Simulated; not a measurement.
# Cu3I: one candidate structure, part 3 of 3

Aim: relax Cu3I from this start, ReO3 type (Pm-3m, No. 221), and see where it ends.

DFT PBE, scalar-relativistic, plane waves, PAW.

### 4 Relaxing cell and atoms

Contents of input.yaml:

```yaml
crystal:
  lattice:
    - [5.1297599484, 0.0, 0.0]
    - [0.0, 5.1297599484, 0.0]
    - [0.0, 0.0, 5.1297599484]
  atoms:
    - { symbol: Cu, position: [0.5, 0.0, 0.0] }
    - { symbol: Cu, position: [0.0, 0.5, 0.0] }
    - { symbol: Cu, position: [0.0, 0.0, 0.5] }
    - { symbol: I, position: [0.0, 0.0, 0.0] }
basis:
  ecutwfc: 420
kpoints:
  mp_grid: { grid: [10, 10, 10] }
hamiltonian:
  xc: pbe
scf:
  occupations: { method: gaussian, width: 0.1 }
output:
  forces: true
  stress: true
  eigenvalues: true
  write_density: true
  write_potential: true
  elf: true
  volumetric_format: npy
relax:
  adjacent_minimum: "off"
  f_tol: 0.01
  max_steps: 80
  cell: { stress_tol: 0.05 }
```

On the command line:

```console
dft run input.yaml --threads 1 --pin off --max-ram 2560MiB --backend cpu --events-out ev --progress --plain --runs-dir out
```

Standard output:

```text
Warning: RAYON_NUM_THREADS=1 ignored (pool sized by the plan → 1); use --threads N
Engine: dft, x86_64-unknown-linux-gnu
Pseudopotentials: kind: paw
Pseudopotential: Cu, paw, valence charge 19, recommended cutoff 420 eV (normal), Cu.paw
Pseudopotential: I, paw, valence charge 17, recommended cutoff 420 eV (normal), I.paw
Functional definition: PBE
  parameter kappa = 0.804
  parameter beta = 0.06672455060314922
  exchange = pbe_x(kappa = kappa, mu = beta*pi^2/3)
  correlation = pbe_c(beta = beta)
Crystal: 4 atoms, lattice volume = 134.987 Å³
Basis set: ecut = 420 eV, 2601 PW (Γ), exchange–correlation on 72×72×72 points (8 copies of the dense FFT grid, shifted against one another)
Bands: 45, of which v1, the nominal top of the filled ones, is band 37 counted from 1 (36 counted from 0)
Symmetry: 48 space group operations
Space group: Pm-3m (ITA 221), of the structure as read, at distance tolerance 5.1e-5 Å
k-points: 56 of 1000
Non-local potential: Cu, projectors of the file, l = 0: 3, l = 1: 2, l = 2: 3, l = 3: 1
Non-local potential: I, projectors of the file, l = 0: 2, l = 1: 2, l = 2: 2, l = 3: 2
PAW form: soft (Blöchl's): semilocal exchange-correlation on the pseudo side does not see the compensation charge
PAW one-centre angular grid: Cu, 590 points (default); XC on 64 Gauss nodes
PAW one-centre angular grid: I, 590 points (default); XC on 64 Gauss nodes
Initial density: superposition of atomic densities (neutral atoms: chi_scale 0, normalization atom), corrected by the library's trained network
Initial wavefunctions: pseudopotential atomic-orbital guess
Functional: x = pbe(κ = 0.804, μ = 0.2195149727645171), c = pbe(β = 0.06672455060314922)
SCF iter   1: F=—  HF=-27383.123741 eV  |F-HF|=—  |Δ(HF+E_count)|=         —  Δρ=5.65e-3  dr2=2.87e-2  ethr=1.77e-3  ⟨swp⟩=7.9  Hψ=11175  notcnv=0  defer=5
preconditioner: auto → LDOS  [metal: Δε(μ)=0.075 eV  Ē_g=6.950 eV  σ=0.100 eV  W_gap=0.40  n_scr=32 (ndim 8)  ℏωp=20.2 eV  f_vac=0.344  D(μ)=1.53/eV (n_scr^D=6)  β→1.0]
SCF iter   2: F=—  HF=-27383.159920 eV  |F-HF|=—  |Δ(HF+E_count)|=   3.62e-2  Δρ=1.28e-2  dr2=1.31e-1  ethr=3.88e-5  ⟨swp⟩=2.2  Hψ=5377  notcnv=0  defer=127
SCF iter   3: F=—  HF=-27383.135797 eV  |F-HF|=—  |Δ(HF+E_count)|=   2.41e-2  Δρ=5.95e-3  dr2=2.79e-2  ethr=3.88e-5  ⟨swp⟩=2.4  Hψ=4846  notcnv=0  defer=127
SCF iter   4: F=—  HF=-27383.129951 eV  |F-HF|=—  |Δ(HF+E_count)|=   5.85e-3  Δρ=1.22e-3  dr2=1.15e-3  ethr=3.77e-5  ⟨swp⟩=2.0  Hψ=3786  notcnv=0  defer=75
SCF iter   5: F=—  HF=-27383.129741 eV  |F-HF|=—  |Δ(HF+E_count)|=   2.11e-4  Δρ=1.92e-4  dr2=2.87e-5  ethr=1.56e-6  ⟨swp⟩=2.0  Hψ=3269  notcnv=0  defer=75
SCF iter   6: F=—  HF=-27383.129750 eV  |F-HF|=—  |Δ(HF+E_count)|=   9.78e-6  Δρ=3.70e-5  dr2=1.12e-6  ethr=3.88e-8  ⟨swp⟩=2.0  Hψ=3353  notcnv=0  defer=75
SCF iter   7: F=-27383.129750 eV  HF=-27383.129750 eV  |F-HF|=2.57e-8  |Δ(HF+E_count)|=   2.45e-7  Δρ=4.80e-6  dr2=2.14e-8  ethr=1.35e-10  ⟨swp⟩=14.1  Hψ=20122  notcnv=0
SCF 1 converged in 7 iterations: F = -27383.129750 eV  dr2 = 2.14e-8
relax step   1: F+E_penalty+E_count = -27383.12975018 eV  Δ(F+E_penalty+E_count) = +0.000e0 eV  max|allowed force component| = 3.035e-29 eV/Å  Δτ_max = 0.0000 Å  P = +1.811 GPa  Ω = 134.987 Å³  (7 SCF iters, dr2 threshold 1.00e-7 eV, accepted)
Crystal: 4 atoms, lattice volume = 142.524 Å³
Basis set: ecut = 420 eV, 2801 PW (Γ), exchange–correlation on 72×72×72 points (8 copies of the dense FFT grid, shifted against one another)
Initial density: handed on by an earlier stage of this run
Initial wavefunctions: those handed on with the density
iter 1 solved again at ethr=4.19e-5 eV; its pass at ethr=3.10e-3 eV (dr2=3.10e-2 eV) is discarded
SCF iter   1: F=—  HF=-27383.191488 eV  |F-HF|=—  |Δ(HF+E_count)|=         —  Δρ=5.36e-3  dr2=3.19e-2  ethr=4.19e-5  ⟨swp⟩=2.1  Hψ=12733  notcnv=0
preconditioner: auto → LDOS  [insulator: Δε(μ)=0.150 eV  Ē_g=6.840 eV  σ=0.100 eV  W_gap=0.56  n_scr=32 (ndim 8)  ℏωp=19.7 eV  f_vac=0.360  D(μ)=1.50/eV (n_scr^D=6)  ε∞_Penn≈9.3  β→1.0]
SCF iter   2: F=—  HF=-27383.236003 eV  |F-HF|=—  |Δ(HF+E_count)|=   4.45e-2  Δρ=1.71e-2  dr2=2.49e-1  ethr=4.19e-5  ⟨swp⟩=2.6  Hψ=5119  notcnv=0  recentre
SCF iter   3: F=—  HF=-27383.185516 eV  |F-HF|=—  |Δ(HF+E_count)|=   5.05e-2  Δρ=2.41e-3  dr2=6.22e-3  ethr=4.19e-5  ⟨swp⟩=2.0  Hψ=5357  notcnv=0  defer=131
SCF iter   4: F=—  HF=-27383.184163 eV  |F-HF|=—  |Δ(HF+E_count)|=   1.35e-3  Δρ=2.09e-4  dr2=4.68e-5  ethr=8.41e-6  ⟨swp⟩=2.0  Hψ=3355  notcnv=0  defer=131
SCF iter   5: F=—  HF=-27383.184177 eV  |F-HF|=—  |Δ(HF+E_count)|=   1.37e-5  Δρ=3.53e-5  dr2=2.71e-6  ethr=6.32e-8  ⟨swp⟩=2.1  Hψ=3547  notcnv=0  defer=131
SCF iter   6: F=-27383.184176 eV  HF=-27383.184176 eV  |F-HF|=1.81e-7  |Δ(HF+E_count)|=   8.17e-7  Δρ=1.48e-5  dr2=2.15e-7  ethr=5.41e-10  ⟨swp⟩=14.7  Hψ=22180  notcnv=0
SCF 2 converged in 6 iterations: F = -27383.184176 eV  dr2 = 2.15e-7
  Residual-converged pass: ⟨swp⟩=1.0  Hψ=2746  notcnv=0  max |occ|·‖R‖ = 7.0e-9 eV (tolerance 1.0e-8 eV)  dr2=2.15e-7  dr2_onsite=8.28e-8  max |Δocc| = 1.0e-10
relax step   2: F+E_penalty+E_count = -27383.18417620 eV  Δ(F+E_penalty+E_count) = -5.443e-2 eV  max|allowed force component| = 2.216e-29 eV/Å  Δτ_max = 0.0000 Å  P = +0.593 GPa  Ω = 142.524 Å³  energy of the carried Pulay correction = -1.759e-3 eV  (6 SCF iters, dr2 threshold 4.00e-7 eV, accepted)
Crystal: 4 atoms, lattice volume = 146.500 Å³
Basis set: ecut = 420 eV, 2897 PW (Γ), exchange–correlation on 72×72×72 points (8 copies of the dense FFT grid, shifted against one another)
iter 1 solved again at ethr=8.30e-6 eV; its pass at ethr=3.10e-3 eV (dr2=6.15e-3 eV) is discarded
SCF iter   1: F=—  HF=-27383.192021 eV  |F-HF|=—  |Δ(HF+E_count)|=         —  Δρ=2.46e-3  dr2=6.39e-3  ethr=8.30e-6  ⟨swp⟩=2.0  Hψ=12456  notcnv=0
preconditioner: auto → LDOS  [insulator: Δε(μ)=0.146 eV  Ē_g=6.704 eV  σ=0.100 eV  W_gap=0.59  n_scr=32 (ndim 8)  ℏωp=19.4 eV  f_vac=0.372  D(μ)=1.51/eV (n_scr^D=6)  ε∞_Penn≈9.4  β→1.0]
SCF iter   2: F=—  HF=-27383.200919 eV  |F-HF|=—  |Δ(HF+E_count)|=   8.90e-3  Δρ=7.43e-3  dr2=4.80e-2  ethr=8.30e-6  ⟨swp⟩=2.7  Hψ=4862  notcnv=0  recentre
SCF iter   3: F=—  HF=-27383.190866 eV  |F-HF|=—  |Δ(HF+E_count)|=   1.01e-2  Δρ=1.16e-3  dr2=1.33e-3  ethr=8.30e-6  ⟨swp⟩=2.5  Hψ=4725  notcnv=0
SCF iter   4: F=—  HF=-27383.190575 eV  |F-HF|=—  |Δ(HF+E_count)|=   2.91e-4  Δρ=5.84e-5  dr2=3.91e-6  ethr=1.80e-6  ⟨swp⟩=2.0  Hψ=3836  notcnv=0
SCF iter   5: F=—  HF=-27383.190553 eV  |F-HF|=—  |Δ(HF+E_count)|=   2.23e-5  Δρ=2.34e-5  dr2=6.30e-7  ethr=5.41e-10  ⟨swp⟩=14.4  Hψ=24410  notcnv=0
SCF iter   6: F=-27383.190553 eV  HF=-27383.190553 eV  |F-HF|=9.61e-9  |Δ(HF+E_count)|=   9.91e-8  Δρ=5.19e-6  dr2=3.02e-8  ethr=5.41e-10  ⟨swp⟩=10.2  Hψ=18325  notcnv=0
SCF 3 converged in 6 iterations: F = -27383.190553 eV  dr2 = 3.02e-8
relax step   3: F+E_penalty+E_count = -27383.19055278 eV  Δ(F+E_penalty+E_count) = -6.377e-3 eV  max|allowed force component| = 3.452e-29 eV/Å  Δτ_max = 0.0000 Å  P = +0.005 GPa  Ω = 146.500 Å³  energy of the carried Pulay correction = -2.649e-3 eV  (6 SCF iters, dr2 threshold 4.00e-7 eV, accepted)
Initial wavefunctions: pseudopotential atomic-orbital guess (no wavefunctions were taken with the density)
iter 1 solved again at ethr=8.15e-7 eV; its pass at ethr=3.10e-3 eV (dr2=6.03e-4 eV) is discarded
SCF iter   1: F=—  HF=-27383.145011 eV  |F-HF|=—  |Δ(HF+E_count)|=         —  Δρ=1.14e-3  dr2=1.68e-4  ethr=8.15e-7  ⟨swp⟩=3.3  Hψ=16697  notcnv=0
preconditioner: auto → LDOS  [insulator: Δε(μ)=0.142 eV  Ē_g=6.660 eV  σ=0.100 eV  W_gap=0.57  n_scr=32 (ndim 8)  ℏωp=19.4 eV  f_vac=0.372  D(μ)=1.51/eV (n_scr^D=6)  ε∞_Penn≈9.5  β→1.0]
SCF iter   2: F=—  HF=-27383.192365 eV  |F-HF|=—  |Δ(HF+E_count)|=   4.74e-2  Δρ=1.51e-4  dr2=7.93e-5  ethr=2.28e-7  ⟨swp⟩=3.8  Hψ=5281  notcnv=0
SCF iter   3: F=—  HF=-27383.191740 eV  |F-HF|=—  |Δ(HF+E_count)|=   6.25e-4  Δρ=1.23e-4  dr2=3.15e-5  ethr=1.07e-7  ⟨swp⟩=2.0  Hψ=3552  notcnv=0
SCF iter   4: F=—  HF=-27383.192416 eV  |F-HF|=—  |Δ(HF+E_count)|=   6.76e-4  Δρ=1.67e-4  dr2=2.78e-5  ethr=4.26e-8  ⟨swp⟩=2.0  Hψ=3511  notcnv=0
SCF iter   5: F=—  HF=-27383.192061 eV  |F-HF|=—  |Δ(HF+E_count)|=   3.55e-4  Δρ=6.43e-5  dr2=3.97e-7  ethr=3.76e-8  ⟨swp⟩=2.0  Hψ=3561  notcnv=0
SCF iter   6: F=—  HF=-27383.192577 eV  |F-HF|=—  |Δ(HF+E_count)|=   5.15e-4  Δρ=9.75e-6  dr2=4.49e-7  ethr=5.36e-10  ⟨swp⟩=3.2  Hψ=5248  notcnv=0
SCF iter   7: F=—  HF=-27383.192578 eV  |F-HF|=—  |Δ(HF+E_count)|=   1.09e-6  Δρ=1.67e-6  dr2=1.55e-8  ethr=5.36e-10  ⟨swp⟩=2.2  Hψ=3708  notcnv=0
SCF iter   8: F=—  HF=-27383.192578 eV  |F-HF|=—  |Δ(HF+E_count)|=   3.07e-8  Δρ=6.66e-7  dr2=2.09e-9  ethr=2.09e-11  ⟨swp⟩=2.2  Hψ=3606  notcnv=0
SCF iter   9: F=—  HF=-27383.192578 eV  |F-HF|=—  |Δ(HF+E_count)|=   4.20e-9  Δρ=2.85e-7  dr2=3.57e-10  ethr=2.82e-12  ⟨swp⟩=2.0  Hψ=3494  notcnv=0
SCF iter  10: F=-27383.192578 eV  HF=-27383.192578 eV  |F-HF|=7.28e-12  |Δ(HF+E_count)|=  8.15e-10  Δρ=8.33e-9  dr2=1.02e-13  ethr=1.00e-12  ⟨swp⟩=5.7  Hψ=13630  notcnv=0
SCF 4 converged in 10 iterations: F = -27383.192578 eV  dr2 = 1.02e-13
relax step   4: F+E_penalty+E_count = -27383.19257768 eV  Δ(F+E_penalty+E_count) = -2.025e-3 eV  max|allowed force component| = 1.570e-29 eV/Å  Δτ_max = 0.0000 Å  P = -0.010 GPa  Ω = 146.500 Å³  stress off target by 9.58e-3 GPa  SCF on the basis re-selected at this cell (its energy is not comparable with the rows above)  (10 SCF iters)
basis re-selected at this cell: Δ(F+E_penalty+E_count) = -2.025e-3 eV, ΔP = -0.015 GPa vs the last step (what re-selecting the basis moved, of the pressure what is left beyond the Pulay correction that the steps carried, after the strain that the cell walked since its last selection, with what the two solves' SCF thresholds leave and, on support functions, any second-order correction that the steps lacked; it is no measure of the basis error at this ecutwfc). This SCF's stress stands 9.58e-3 GPa from its target on what of the cell is left free (relax.cell.stress_tol is 5.00e-2 GPa) and its largest allowed force component is 1.57e-29 eV/Å (relax.f_tol is 1.00e-2 eV/Å): within both
SCF converged after 10 iterations
Free energy (F): -27383.192578 eV
Harris-Foulkes:  -27383.192578 eV  (|F-HF|=7.28e-12)
Internal energy: -27383.185033 eV  (E = F + TS)
E sigma→0 (E₀):  -27383.188805 eV
Entropy (-TS):   -0.007545 eV (-1.886 meV/atom)
Fermi energy:    4.878593 eV
--- Per-component energies (eV) ---
  E_band       = -2189.101706
  E_kinetic    = 1090.068745
  E_local      = -22040.520289  (includes V_loc(G=0)·N_el)
  E_nonlocal   = 1115.188002
  E_hartree    = 9970.963262
  E_xc         = -386.989678
  E_vxc        = -461.784286  (∫ρ·V_xc dr)
  E_paw        = -9838.129813  (= ΣΔE_a)
  E_vpaw       = -1833.981286  (= ΣTr[D̂ρ^β])
  E_aug_tail   = 0.000833  (compensation charges beyond the density's cutoff)
  E_ewald      = -7293.766093
  E_smearing   = -0.007545  (= −TS)
  E_closure    = 0.000000  (closes the sum)
  Σ components = -27383.192578   (vs F -27383.192578, Δ=0.00e0)
--- Forces (eV/Å), atoms counted from 1 ---
  atom   1  Cu    -0.00000000     0.00000000    -0.00000000
  atom   2  Cu     0.00000000    -0.00000000    -0.00000000
  atom   3  Cu    -0.00000000    -0.00000000     0.00000000
  atom   4  I     -0.00000000    -0.00000000    -0.00000000
  max |Σ_I F_I| component: 2.13e-29 eV/Å
--- Stress (GPa, compression-positive) ---
       -0.009583       0.000000       0.000000
        0.000000      -0.009583       0.000000
        0.000000       0.000000      -0.009583
  P = ⅓ Tr σ = -0.0096 GPa (-0.096 kbar)
--- Band table (eV; the first three rows and the last of 56) ---
  k-point 0: bands = ["-107.3893", "-107.3893", "-107.3893", "-64.9361", "-64.9361", "-64.9361", "-64.7330", "-64.7330", "-64.7330", "-64.7329", "-64.7329", "-64.7329", "-42.8741", "-42.8741", "-42.8717", "-42.8717", "-42.8717", "-10.7048", "-0.7314", "-0.7314", "-0.7314", "1.8356", "1.9253", "1.9253", "1.9253", "1.9837", "1.9837", "2.3243", "2.3243", "2.4781", "2.4781", "2.4781", "2.5326", "2.5326", "2.5326", "2.6578", "3.4319", "4.4780", "4.4780", "8.8609", "8.8609", "8.8609", "10.1851", "10.1851", "10.1851"]
  k-point 1: bands = ["-107.3893", "-107.3893", "-107.3893", "-64.9361", "-64.9361", "-64.9361", "-64.7330", "-64.7330", "-64.7330", "-64.7329", "-64.7329", "-64.7329", "-42.8741", "-42.8741", "-42.8717", "-42.8717", "-42.8717", "-10.6976", "-0.8974", "-0.7373", "-0.7373", "1.8666", "1.9269", "1.9458", "1.9458", "1.9853", "2.0772", "2.3259", "2.3340", "2.4781", "2.4791", "2.4791", "2.5312", "2.5319", "2.5319", "2.6529", "3.5140", "4.4882", "4.5709", "8.7011", "8.7764", "8.7764", "9.9300", "9.9300", "9.9581"]
  k-point 2: bands = ["-107.3893", "-107.3893", "-107.3893", "-64.9361", "-64.9361", "-64.9361", "-64.7330", "-64.7330", "-64.7330", "-64.7329", "-64.7329", "-64.7329", "-42.8741", "-42.8740", "-42.8717", "-42.8717", "-42.8717", "-10.6784", "-1.2577", "-0.7524", "-0.7524", "1.9312", "1.9411", "1.9892", "1.9995", "1.9995", "2.2265", "2.3339", "2.3615", "2.4781", "2.4823", "2.4823", "2.5274", "2.5299", "2.5299", "2.6382", "3.6438", "4.5162", "4.9602", "8.3961", "8.5060", "8.5060", "9.4968", "9.6969", "9.6969"]
  k-point 55: bands = ["-107.3893", "-107.3893", "-107.3893", "-64.9365", "-64.9360", "-64.9360", "-64.7331", "-64.7331", "-64.7331", "-64.7328", "-64.7328", "-64.7328", "-42.8735", "-42.8735", "-42.8717", "-42.8717", "-42.8717", "-10.4691", "-1.9395", "-1.9395", "-1.9395", "2.1670", "2.1670", "2.1670", "2.2511", "2.2511", "2.2511", "2.3351", "2.5786", "2.5786", "2.5866", "2.5866", "2.5866", "2.9229", "2.9229", "2.9229", "5.3285", "5.3285", "5.3285", "8.0860", "8.0860", "8.0860", "9.2293", "9.5102", "9.5102"]
--- Relaxed structure (3 steps of the walk, 3 accepted, 1 SCFs on fresh bases) ---
  F+E_penalty+E_count = -27383.19257768 eV   max|allowed force component| = 1.570e-29 eV/Å   (the final SCF, on the basis selected at the relaxed cell)
  cell:  # Å, volume = 146.5004 Å³
    - [5.271646098718182, 2.4876595115001794e-34, -7.7037197775489426e-34]
    - [-8.024708101613497e-36, 5.271646098718182, 3.209883240645393e-34]
    - [-7.7037197775489426e-34, 3.209883240645393e-34, 5.271646098718182]
  atoms:
    - { symbol: Cu, position: [0.5, 8.212804879168642e-36, -1.955429733177237e-37] }
    - { symbol: Cu, position: [-1.329692218516451e-35, 0.5, -9.777148665316833e-37] }
    - { symbol: Cu, position: [-2.6593844370675475e-35, -7.430632985933694e-36, 0.5] }
    - { symbol: I, position: [2.1118641118162069e-35, -2.7376016263731855e-36, 1.3688008131671186e-36] }
```

Run time: 53 s. Hardware: 1 thread of Intel Xeon 6975P-C (Granite Rapids), shared host; peak memory 0.64 GiB.

Step by step:

```
step  energy from step 1 (eV/cell)  largest force component (eV/Å)  pressure (GPa)  volume (Å³)
   1                        0.0000                          0.0000            1.81       134.99
   2                       -0.0544                          0.0000            0.59       142.52
   3                       -0.0608                          0.0000            0.00       146.50
   4                       -0.0628                          0.0000           -0.01       146.50
```

Step 1 is the start. Step 4 repeats the geometry before it on a plane-wave basis chosen anew for that cell, so its energy need not be comparable with the rows above.

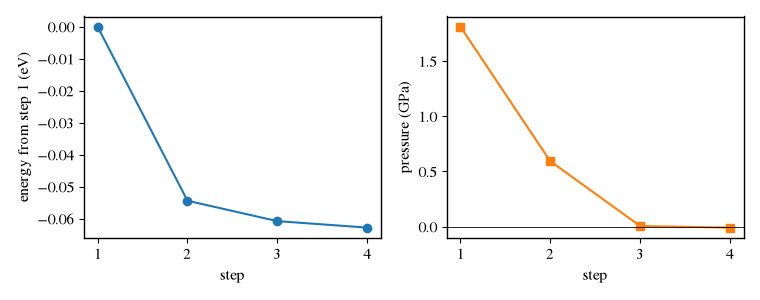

Energy and pressure along the relaxation.

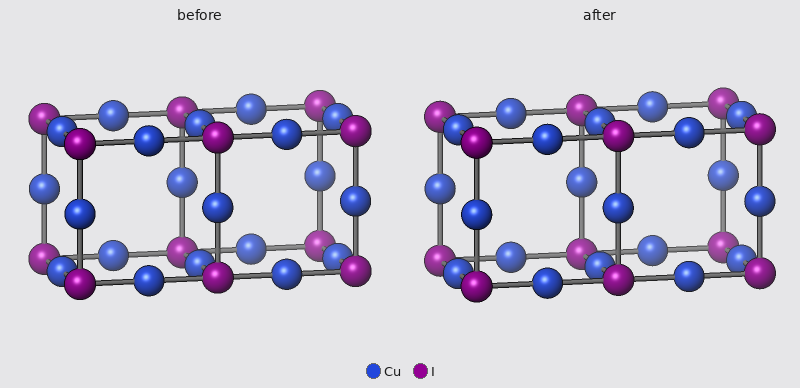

Before and after, at one scale.

|  | before | after | change |
| --- | --- | --- | --- |
| a (Å) | 5.130 | 5.272 | +2.8 % |
| b (Å) | 5.130 | 5.272 | +2.8 % |
| c (Å) | 5.130 | 5.272 | +2.8 % |
| volume (Å³/atom) | 33.75 | 36.63 | +8.5 % |
| shortest distance (Å) | 2.565 | 2.636 | +2.8 % |
| space group (0.01 Å) | Pm-3m | Pm-3m | same |

The run keeps the 48 symmetry operations of the start, so it could not have lowered the symmetry.

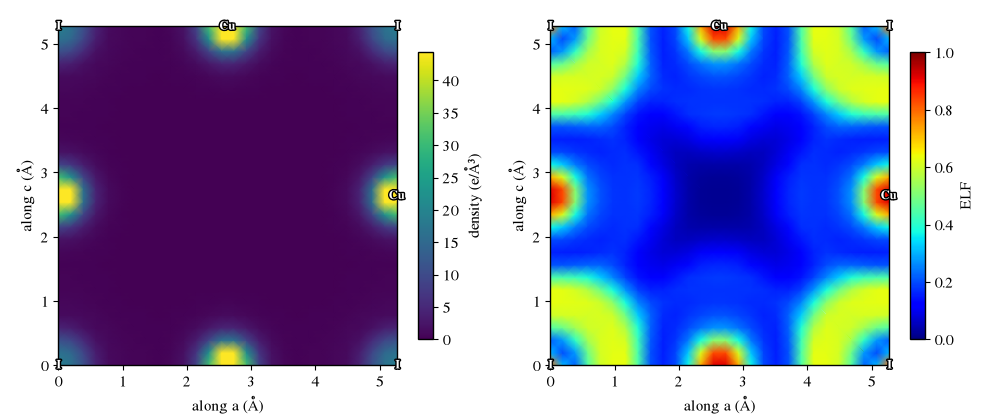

Density (left) and ELF (right) in a lattice plane of the grid's cell (edges 5.27 and 5.27 Å, at 0.000 of the third edge), which holds Cu and I. Only atoms in the plane are labelled; the density scale stops at 44.34 e/Å³. Both are smooth fields of the valence electrons: close to the nuclei they are not physical.

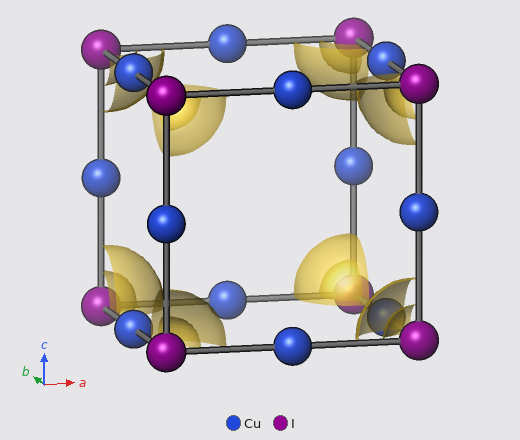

Surface of ELF = 0.57, drawn in one cell.

The highest ELF values outside the cores: 0.63 in the shell around I, 1.0 Å from I.

### 5 Relaxation repeated from the new cell

Edit input.yaml of step 4 so:

```diff
@@ -2,5 +2,5 @@
   lattice:
-    - [5.1297599484, 0.0, 0.0]
-    - [0.0, 5.1297599484, 0.0]
-    - [0.0, 0.0, 5.1297599484]
+    - [5.2716460987, 0.0, 0.0]
+    - [0.0, 5.2716460987, 0.0]
+    - [0.0, 0.0, 5.2716460987]
   atoms:
@@ -22,6 +22,2 @@
   eigenvalues: true
-  write_density: true
-  write_potential: true
-  elf: true
-  volumetric_format: npy
 relax:
```

On the command line:

```console
dft run input.yaml --threads 1 --pin off --max-ram 2560MiB --backend cpu --events-out ev --progress --plain --runs-dir out
```

Standard output, shortened:

```text
Warning: RAYON_NUM_THREADS=1 ignored (pool sized by the plan → 1); use --threads N
[...]
[... 4 set-up lines as earlier in the session ...]
[...]
Crystal: 4 atoms, lattice volume = 146.500 Å³
[...]
--- Relaxed structure (1 steps of the walk, 1 accepted, 1 SCFs on fresh bases) ---
  F+E_penalty+E_count = -27383.19257768 eV   max|allowed force component| = 3.711e-29 eV/Å   (the final SCF, on the basis selected at the relaxed cell)
  cell:  # Å, volume = 146.5004 Å³
    - [5.2716460987, 0.0, 0.0]
    - [0.0, 5.2716460987, 0.0]
    - [0.0, 0.0, 5.2716460987]
  atoms:
    - { symbol: Cu, position: [0.5, 0.0, 0.0] }
    - { symbol: Cu, position: [0.0, 0.5, 0.0] }
    - { symbol: Cu, position: [0.0, 0.0, 0.5] }
    - { symbol: I, position: [0.0, 0.0, 0.0] }
```

Run time: 21 s. Hardware: 1 thread of Intel Xeon 6975P-C (Granite Rapids), shared host; peak memory 0.62 GiB.

The steps of the relaxation:

```csv
step,E - E(step 1) (eV/cell),largest force component (eV/Å),pressure (GPa),volume (Å³)
1,0.0000,0.0000,-0.01,146.50
2,0.0000,0.0000,-0.01,146.50
```

Step 1 is the start. Step 2 repeats the geometry before it on a plane-wave basis chosen anew for that cell, so its energy need not be comparable with the rows above.

|  | before | after | change |
| --- | --- | --- | --- |
| a (Å) | 5.272 | 5.272 | 0.0 % |
| b (Å) | 5.272 | 5.272 | 0.0 % |
| c (Å) | 5.272 | 5.272 | 0.0 % |
| volume (Å³/atom) | 36.63 | 36.63 | 0.0 % |
| shortest distance (Å) | 2.636 | 2.636 | 0.0 % |
| space group (0.01 Å) | Pm-3m | Pm-3m | same |

Forces and stress were held to the start's 48 operations: a distortion of lower symmetry was not tested.

### 6 Results

This closing draws on all 3 parts. Changes of volume or cell count from the first structure of part 1.

Formation energies count from the elements, computed with the same settings in runs not shown here.

| quantity | value |
| --- | --- |
| cell | a = 5.272 Å, b = 5.272 Å, c = 5.272 Å, α = 90.00°, β = 90.00°, γ = 90.00° |
| space group | Pm-3m (No. 221) |
| volume | 36.63 Å³/atom |
| gap on the mesh | none (metal) |
| formation energy from the elements | +1.311 eV/atom |

The space group stayed Pm-3m, and from the first guess the volume went from 25.53 to 36.63 Å³/atom. The formation energy of +1.31 eV/atom is positive, so the elements lie lower than this structure; another structure of the compound can lie lower. The runs treat I without spin-orbit coupling.
